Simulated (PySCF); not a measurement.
```xyz
17
charge 0, multiplicity 1
N     2.7530   -0.1228    0.4553
C     1.8364    0.9048   -0.0118
C     0.3891    0.4788   -0.1032
C    -0.1128   -0.1145   -1.2676
C    -1.4260   -0.5766   -1.3286
C    -2.2629   -0.4505   -0.2203
C    -1.7786    0.1421    0.9453
C    -0.4643    0.6020    0.9995
H     2.6937   -0.9356   -0.1566
H     2.4547   -0.4539    1.3719
H     2.1792    1.2499   -1.0011
H     1.9196    1.7738    0.6614
H     0.5371   -0.2096   -2.1432
H    -1.8010   -1.0326   -2.2483
H    -3.2940   -0.8087   -0.2671
H    -2.4308    0.2519    1.8153
H    -0.0918    1.0730    1.9146
```

Describe the molecule in this file.

The molecule is C7H9N. SMILES: `NCc1ccccc1`. Independent rings (smallest set): 1 of 6 members, 1 of them aromatic. Among its groups: primary amine. This geometry has Cs symmetry. Coordination: 1 N trigonal pyramidal; 1 C tetrahedral; 6 C trigonal planar.

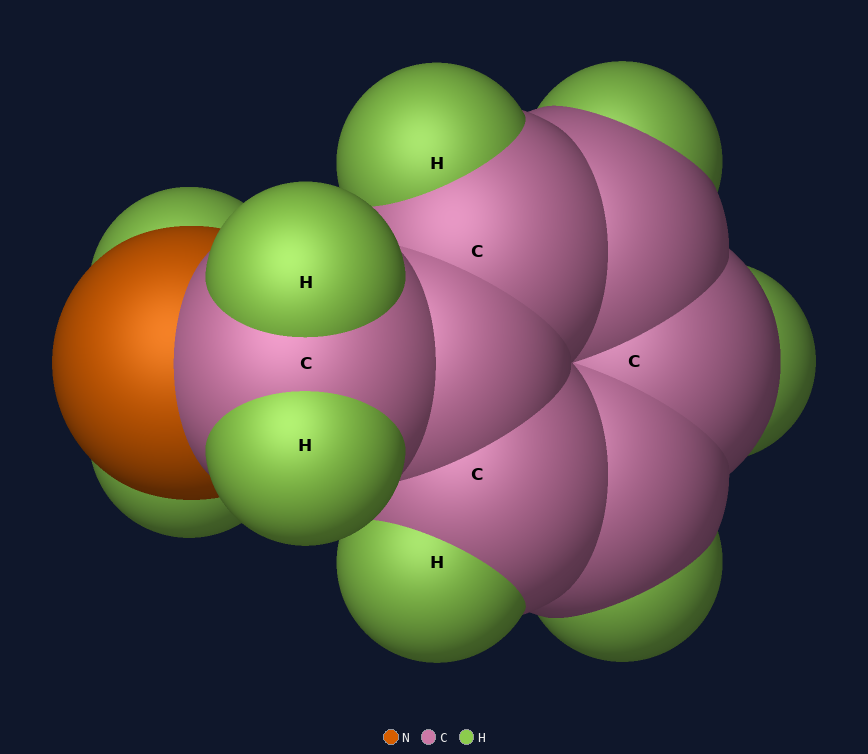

Source: calculation with PySCF.

Cost: the TDDFT BHandHLYP/def2-SVPD run behind this (17 atoms in its input) needed 3.8 min of wall time on one thread of Arm Neoverse V2, with a peak memory of 0.96 GiB. The host was shared, so the time is rough.
